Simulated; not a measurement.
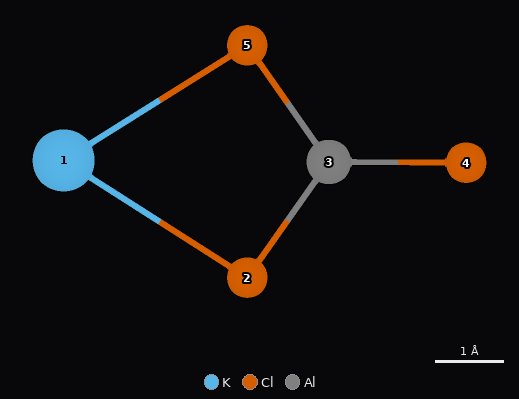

This is the input geometry for a relaxation of KAlCl3 (charge +1). Style: ball-and-stick. Shown face on.

The calculation used RKS PBE0-D4/def2-TZVP.

Input
```yaml
crystal:
  periodic: [false, false, false]
  atoms:
    - {symbol: K, position_ang: [-0.380915, -0.296280, -3.063495]}
    - {symbol: Cl, position_ang: [-1.664234, -0.599474, -0.089143]}
    - {symbol: Al, position_ang: [0.107011, 0.082956, 0.860598]}
    - {symbol: Cl, position_ang: [0.359169, 0.284365, 2.894368]}
    - {symbol: Cl, position_ang: [1.578969, 0.528333, -0.602328]}
basis:
  gaussian: {orbitals: def2-TZVP}
total_charge: 1
hamiltonian: {xc: pbe0, dispersion: d4}
relax: {f_tol: 0.005, max_steps: 200}
```

Run as
```bash
dft run in.yaml --threads 4 --pin off --events-out ev --progress --plain --max-ram 9574MiB
```

Where does the relaxation end?

The energy falls by 0.019 eV in 4 geometry steps. Largest force component: 0.49 eV/Å at the start, 0.0029 eV/Å at the end. The largest move after the best rigid fit is that of Cl4, 0.035 Å. Largest moves by element: Cl 0.035 Å, K 0.013 Å, Al 0.012 Å. Among the contacts that change: Al3–Cl5 2.123 → 2.095 Å, Al3–Cl4 2.059 → 2.036 Å.

The structure at the end:

```xyz
5

K    -0.3793   -0.2960   -3.0505
Cl   -1.6497   -0.5928   -0.0744
Al    0.1055    0.0822    0.8488
Cl    0.3550    0.2800    2.8596
Cl    1.5685    0.5264   -0.5835
```

A run of the PBE0-D4/def2-TZVP relaxation behind this (5 atoms in its input) took 24 s of wall time on 4 threads of Arm Neoverse V1. The host was shared, and the program was a development build.
